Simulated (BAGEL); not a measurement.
# SiCl3F (trichlorofluorosilane) at PBE0/cc-pVDZ (density fitting with cc-pvqz-jkfit)

Aim: the energy change on altering one bond length of SiCl3F (trichlorofluorosilane) at PBE0/cc-pVDZ (density fitting with cc-pvqz-jkfit), from 2 runs. 

The results are computed with BAGEL 1.2.2.

1 further run of the same task is left out (set aside as unsound or not needed).

## 1. Starting point

The species is SiCl3F (5 atoms), meant as a singlet with charge 0. SMILES: `F[Si](Cl)(Cl)Cl`. The coordinates come from a PBE0-D4/def2-TZVP relaxation.

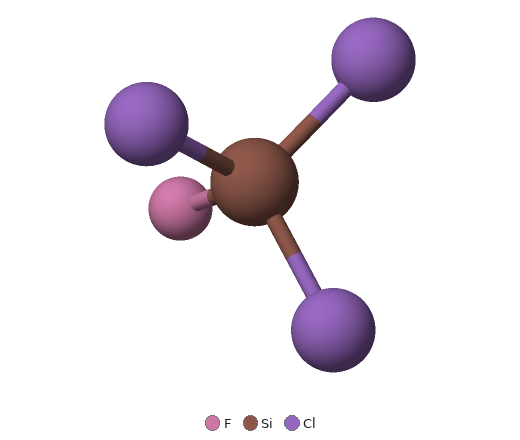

Viewed from a chosen angle; fluorine pink, silicon brown, chlorine purple.

## 2. A single-point energy at PBE0/cc-pVDZ (density fitting with cc-pvqz-jkfit)

The input, calc.json:

```json
{ "bagel": [

{
  "title": "molecule",
  "basis": "cc-pvdz.json",
  "df_basis": "cc-pvqz-jkfit",
  "angstrom": true,
  "geometry": [
    { "atom": "F", "xyz": [       0.865040,      -0.916770,       1.050170 ] },
    { "atom": "Si", "xyz": [       0.034630,      -0.036690,       0.042040 ] },
    { "atom": "Cl", "xyz": [      -1.606480,       0.640470,       0.993830 ] },
    { "atom": "Cl", "xyz": [      -0.482630,      -1.187850,      -1.527970 ] },
    { "atom": "Cl", "xyz": [       1.189430,       1.500840,      -0.558060 ] }
  ]
},

{ "title": "ks", "xc_func": "pbe0" },

{ "title": "print", "file": "orbitals.molden", "orbitals": true }

]}
```

The basis set cc-pVDZ is read from a file made from the Basis Set Exchange's data (not shown).

Run with:

```sh
$ BAGEL_NUM_THREADS=1 BAGEL calc.json > calc.out
```

The log of the run:

```text
* using 1 threads per process

  ===============================================================
  ===============================================================

  *** Geometry ***

  { "atom" : "F", "xyz" : [      1.634689,     -1.732444,      1.984534 ] },
  { "atom" : "Si", "xyz" : [      0.065441,     -0.069334,      0.079444 ] },
  { "atom" : "Cl", "xyz" : [     -3.035807,      1.210313,      1.878067 ] },
  { "atom" : "Cl", "xyz" : [     -0.912039,     -2.244711,     -2.887445 ] },
  { "atom" : "Cl", "xyz" : [      2.247697,      2.836177,     -1.054581 ] },

  Number of auxiliary basis functions:      698

  Since a DF basis is specified, we compute 2- and 3-index integrals:
    o Being stored without compression. Storage requirement is 0.041 GB

  Number of basis functions:       86
  Number of electrons      :       74

    * METHOD: MOLECULE                             0.36

  *** Kohn-Sham DFT ***

    * Removing 9560 points whose weight is below 1.00e-10
    * Grid points: 64970

  === Nuclear Repulsion ===
   451.5872189602

       - DIIS with orbital gradients will be used.

  === KS iteration (pbe0 / cc-pvdz.json) ===
      0      -1742.82309520          0.13270337           0.31
      1      -1751.28401898          0.12304163           0.29
      2      -1740.21199885          0.12850252           0.29
      3      -1767.72878008          0.03376381           0.30
      4      -1769.32590503          0.01032124           0.29
      5      -1769.43538406          0.00747939           0.29
      6      -1769.48119691          0.00286377           0.29
      7      -1769.48932486          0.00030392           0.29
      8      -1769.48943599          0.00011539           0.29
      9      -1769.48945468          0.00002971           0.29
     10      -1769.48945605          0.00001098           0.29
     11      -1769.48945618          0.00000338           0.29
     12      -1769.48945619          0.00000200           0.29
     13      -1769.48945619          0.00000094           0.29
     14      -1769.48945619          0.00000011           0.29
     15      -1769.48945619          0.00000006           0.29
     16      -1769.48945619          0.00000001           0.29
     17      -1769.48945619          0.00000000           0.29
    * SCF iteration converged.

    * Permanent dipole moment:
           (    0.103012,    -0.109198,     0.125067) a.u.

    * METHOD: KS                                   5.57

    * METHOD: PRINT                                0.01

  ===============================================================
```

It took 6.3 s on 1 thread of Intel Xeon 6975P-C (Granite Rapids), shared host; peak memory 0.35 GiB.

## 3. The distorted shape at the same level

The input, dft.json:

```json
{ "bagel": [

{
  "title": "molecule",
  "basis": "cc-pvdz.json",
  "df_basis": "cc-pvqz-jkfit",
  "angstrom": true,
  "geometry": [
    { "atom": "F", "xyz": [    1.485752,    0.464623,    2.934183 ] },
    { "atom": "Si", "xyz": [    0.655342,    1.344703,    1.926053 ] },
    { "atom": "Cl", "xyz": [   -0.985768,    2.021863,    2.877843 ] },
    { "atom": "Cl", "xyz": [   -0.482630,   -1.187850,   -1.527970 ] },
    { "atom": "Cl", "xyz": [    1.810142,    2.882233,    1.325953 ] }
  ]
},
{
  "title": "ks",
  "xc_func": "pbe0"
},
{
  "title": "print",
  "file": "orbitals.molden",
  "orbitals": true
}

]}
```

The basis set cc-pVDZ is read from a file made from the Basis Set Exchange's data (not shown).

Run with:

```sh
$ BAGEL_NUM_THREADS=1 BAGEL dft.json > dft.out
```

The log of the run:

```text
* using 1 threads per process

  ===============================================================
  ===============================================================

  *** Geometry ***

  { "atom" : "F", "xyz" : [      2.807664,      0.878010,      5.544802 ] },
  { "atom" : "Si", "xyz" : [      1.238417,      2.541120,      3.639713 ] },
  { "atom" : "Cl", "xyz" : [     -1.862832,      3.820767,      5.438335 ] },
  { "atom" : "Cl", "xyz" : [     -0.912039,     -2.244711,     -2.887445 ] },
  { "atom" : "Cl", "xyz" : [      3.420673,      5.446631,      2.505688 ] },

  Number of auxiliary basis functions:      698

  Since a DF basis is specified, we compute 2- and 3-index integrals:
    o Being stored without compression. Storage requirement is 0.041 GB

  Number of basis functions:       86
  Number of electrons      :       74

    * METHOD: MOLECULE                             0.36

  *** Kohn-Sham DFT ***

    * Removing 7774 points whose weight is below 1.00e-10
    * Grid points: 66756

  === Nuclear Repulsion ===
   369.0026546134

       - DIIS with orbital gradients will be used.

  === KS iteration (pbe0 / cc-pvdz.json) ===
      0      -1727.87337438          0.11260578           0.32
      1      -1634.99074817          0.07498464           0.29
      2      -1539.99239771          0.15304341           0.29
      3      -1740.22945755          0.08079465           0.29
      4      -1746.03518880          0.06398299           0.29
      5      -1748.72590699          0.05683584           0.29
      6      -1758.38085156          0.04702900           0.29
      7      -1653.57968265          0.09469246           0.29
      8      -1768.60673200          0.01608365           0.30
      9      -1767.69683651          0.03274483           0.29
[... 35 lines of this table left out ...]
     45      -1769.29472398          0.00000002           0.30
     46      -1769.29472398          0.00000003           0.30
     47      -1769.29472398          0.00000001           0.29
     48      -1769.29472398          0.00000001           0.29
    * SCF iteration converged.

    * Permanent dipole moment:
           (   -0.530160,    -1.782401,    -1.943203) a.u.

    * METHOD: KS                                  14.75

    * METHOD: PRINT                                0.01

  ===============================================================
```

Run time: 15 s. Hardware: 1 thread of Intel Xeon 6975P-C (Granite Rapids), shared host; peak memory 0.36 GiB.

## 4. Results

Level: PBE0/cc-pVDZ (density fitting with cc-pvqz-jkfit).

| quantity | value |
| --- | --- |
| first shape: total energy | -1769.48946 Eh |
| first shape: dipole moment | 0.50 D |
| first shape: HOMO energy | -9.59 eV |
| first shape: LUMO energy | -0.23 eV |
| first shape: HOMO–LUMO gap | 9.37 eV |
| distorted shape: total energy | -1769.29472 Eh |
| distorted shape: dipole moment | 6.84 D |
| distorted shape: HOMO energy | -7.39 eV |
| distorted shape: LUMO energy | -6.08 eV |
| distorted shape: HOMO–LUMO gap | 1.32 eV |
| energy change with the Si2–Cl4 bond stretched from 2.014 to 4.432 Å | 5.299 eV |

**Reading.** One bond (distorted shape) is far stretched, which a spin-restricted single reference describes badly; a broken-symmetry solution may lie lower. With the Si2–Cl4 bond stretched from 2.014 to 4.432 Å the energy rises by 5.30 eV (122 kcal/mol). The first shape isn't relaxed at this level, so the change isn't measured from a minimum. A restricted reference can't describe the breaking bond well at this length.
